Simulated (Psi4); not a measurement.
# CH3 (methyl radical) at UB2PLYP/cc-pVTZ

Aim: the vertical doublet–quartet gap of CH3 (methyl radical) at UB2PLYP/cc-pVTZ, from 2 runs. The job is set up through a Python script.

The results are computed with Psi4 1.11.

1 further run of the same task is left out (it didn't finish).

## (1) The system as given

CH3 has 4 atoms, charge 0, and is taken as a doublet. As SMILES, `[CH3]`. Geometry: relaxed at PBE0-D4/def2-TZVP.

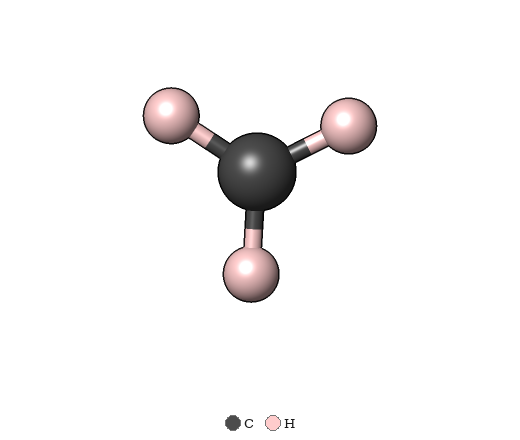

The structure, seen from a chosen angle (carbon dark grey, hydrogen pink).

## (2) The energy at UB2PLYP/cc-pVTZ

ch3.xyz

```xyz
4
CH3
C      0.000000     0.000000     0.000000
H      0.091200     0.901900     0.587200
H     -0.883200    -0.167600    -0.598700
H      0.792000    -0.734300     0.011400
```

ch3.py

```python
import psi4

psi4.set_memory(1600000000)
psi4.set_num_threads(1)
psi4.core.set_output_file('ch3.out', False)

with open('ch3.xyz') as f:
    atoms = ''.join(f.readlines()[2:])
molecule = psi4.geometry('0 2\n' + atoms + 'symmetry c1\nno_reorient\nno_com')

options = {'reference': 'uks', 'puream': True, 'e_convergence': 1e-09, 'd_convergence': 1e-08, 'scf_type': 'pk', 'dft_radial_points': 99, 'dft_spherical_points': 590, 'num_frozen_docc': 1, 'maxiter': 200}
psi4.set_options(options)

e = psi4.energy("b2plyp/cc-pVTZ")
print(f'b2plyp/cc-pVTZ energy: {e:.10f} Eh')
```

The run is started by

```sh
$ python ch3.py
```

ch3.out:

```text
[...]
  Running in c1 symmetry.
[...]
  Nuclear repulsion =    9.667585378401819
[...]
  Multiplicity = 2
[...]
  Nalpha       = 5
  Nbeta        = 4
[...]
    Number of basis functions: 72
[...]
   @UKS iter   1:   -39.69282962244525   -5.15249e-01   5.02280e-03 ADIIS/DIIS
[...]
   @UKS iter   9:   -39.75934612040454   -6.61515e-12   2.35128e-09 DIIS
[...]
   @S^2 Observed:                7.558094186E-01
[...]
    Orbital Energies [Eh]
    ---------------------
    Alpha Occupied:
       1A    -10.622690     2A     -0.794546     3A     -0.488197
       4A     -0.488185     5A     -0.295566
    Alpha Virtual:
       6A      0.091106     7A      0.161507     8A      0.161508
       9A      0.300706    10A      0.300716    11A      0.359862
      12A      0.396653    13A      0.531609    14A      0.554804
      15A      0.554813    16A      0.629818    17A      0.629824
      18A      0.914617    19A      0.956712    20A      0.975763
      21A      0.975777    22A      1.041958    23A      1.152849
      24A      1.152871    25A      1.326315    26A      1.326323
[...]
  @UKS Final Energy:   -39.75934612040454
   => Energetics <=
    Nuclear Repulsion Energy =              9.6675853784018191
    One-Electron Energy =                 -71.6315660881229093
    Two-Electron Energy =                  25.3118889165807524
    DFT Exchange-Correlation Energy =      -3.1072543272641964
    Empirical Dispersion Energy =           0.0000000000000000
    VV10 Nonlocal Energy =                  0.0000000000000000
    Total Energy =                        -39.7593461204045369
[...]
 Multipole Moments:
 ------------------------------------------------------------------------------------
     Multipole            Electronic (a.u.)      Nuclear  (a.u.)        Total (a.u.)
 ------------------------------------------------------------------------------------
 L = 1.  Multiply by 2.5417464519 to convert [e a0] to [Debye]
 Dipole X            :          0.0000059            0.0000000            0.0000059
 Dipole Y            :          0.0000103            0.0000000            0.0000103
 Dipole Z            :          0.0001710           -0.0001890           -0.0000179
 Magnitude           :                                                    0.0000215
[...]
```

On the terminal:

```text
Memory set to   1.490 GiB by Python driver.
  Threads set to 1 by Python driver.
b2plyp/cc-pVTZ energy: -39.8106208976 Eh
```

Run time: 10 s. Hardware: 1 thread of Intel Xeon 6975P-C (Granite Rapids), shared host; peak memory 0.75 GiB.

## (3) The quartet

job.py

```python
import psi4

psi4.set_memory(1600000000)
psi4.set_num_threads(1)
psi4.core.set_output_file('run.log', False)

molecule = psi4.geometry("""
0 4
C
H 1 1.080067
H 1 1.08008 2 119.99905
H 1 1.080088 2 120.00322 3 179.99526
symmetry c1
""")

psi4.set_options({
    'basis': 'cc-pVTZ',
    'reference': 'uks',
    'puream': True,
    'e_convergence': 1e-09,
    'd_convergence': 1e-08,
    'scf_type': 'pk',
    'dft_radial_points': 99,
    'dft_spherical_points': 590,
    'num_frozen_docc': 1,
    'maxiter': 200,
})

e = psi4.energy("B2PLYP", molecule=molecule)
print('E =', round(e, 9))
```

The run is started by

```sh
$ python job.py
```

run.log:

```text
[...]
  Running in c1 symmetry.
[...]
  Nuclear repulsion =    9.667587327768869
[...]
  Multiplicity = 4
[...]
  Nalpha       = 6
  Nbeta        = 3
[...]
    Number of basis functions: 72
[...]
   @UKS iter   1:   -39.32554832842045   -1.47968e-01   2.79910e-03 DIIS/ADIIS
[...]
   @UKS iter  20:   -39.35279370119650   -9.71596e-11   3.67232e-09 DIIS
[...]
   @S^2 Observed:                3.754597685E+00
[...]
    Orbital Energies [Eh]
    ---------------------
    Alpha Occupied:
       1A    -10.746944     2A     -0.959171     3A     -0.672515
       4A     -0.602434     5A     -0.415772     6A     -0.084600
    Alpha Virtual:
       7A      0.082147     8A      0.099853     9A      0.224100
      10A      0.236996    11A      0.290288    12A      0.306359
      13A      0.442623    14A      0.465806    15A      0.468177
      16A      0.526197    17A      0.554199    18A      0.827339
      19A      0.869679    20A      0.888748    21A      0.891640
      22A      0.962465    23A      1.073956    24A      1.079661
      25A      1.245005    26A      1.251154    27A      1.314663
[...]
  @UKS Final Energy:   -39.35279370119650
   => Energetics <=
    Nuclear Repulsion Energy =              9.6675873277688691
    One-Electron Energy =                 -70.3044016732973063
    Two-Electron Energy =                  24.3349786995651201
    DFT Exchange-Correlation Energy =      -3.0509580552331892
    Empirical Dispersion Energy =           0.0000000000000000
    VV10 Nonlocal Energy =                  0.0000000000000000
    Total Energy =                        -39.3527937011965037
[...]
 Multipole Moments:
 ------------------------------------------------------------------------------------
     Multipole            Electronic (a.u.)      Nuclear  (a.u.)        Total (a.u.)
 ------------------------------------------------------------------------------------
 L = 1.  Multiply by 2.5417464519 to convert [e a0] to [Debye]
 Dipole X            :         -0.0000448            0.0000579            0.0000131
 Dipole Y            :         -0.6178738            0.0000242           -0.6178496
 Dipole Z            :          0.3567756           -0.0000405            0.3567352
 Magnitude           :                                                    0.7134410
[...]
```

The script printed:

```text
Memory set to   1.490 GiB by Python driver.
  Threads set to 1 by Python driver.
E = -39.398814335
```

Wall time 18 s (1 thread of Intel Xeon 6975P-C (Granite Rapids), shared host); peak memory 0.74 GiB.

## (4) What came out

Level: UB2PLYP/cc-pVTZ, 1 core orbital frozen.

| quantity | value |
| --- | --- |
| doublet: total energy | -39.81062 Eh |
| doublet: HOMO energy (SCF part's orbitals) (highest over α and β) | -8.04 eV |
| doublet: LUMO energy (SCF part's orbitals) (lowest over α and β) | 0.22 eV |
| doublet: ⟨S²⟩ | 0.756 |
| quartet: total energy | -39.39881 Eh |
| quartet: HOMO energy (SCF part's orbitals) (highest over α and β) | -2.30 eV |
| quartet: ⟨S²⟩ | 3.755 |
| vertical energy of the quartet above the doublet | 11.206 eV |

**Reading.** At this shape the quartet lies 11.21 eV (1081 kJ/mol) above the doublet.
